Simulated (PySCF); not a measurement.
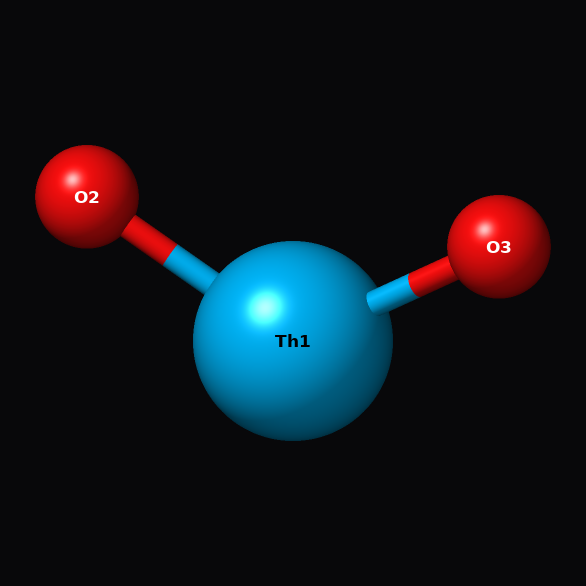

Every bond is drawn as one stick. The species is neutral and a spin singlet. The computed structure is the end point of a B3LYP/RSC97/def2-TZVP with core potentials optimisation. Computed with B3LYP/RSC97/def2-TZVP, core potentials on Th (PySCF 2.14.0).

List the Mayer bond orders of Th1–O2 (one bond of each equivalent set).

```json
{"bond": "Th1–O2", "Mayer order": "2.00", "length (Å)": "1.902"}
```

The search tried a few shapes and spins; others may lie lower.

Timing: the PySCF run behind this (3 atoms in its input) took 47 s of wall time on 4 threads of Arm Neoverse V2. The host was shared with other jobs.
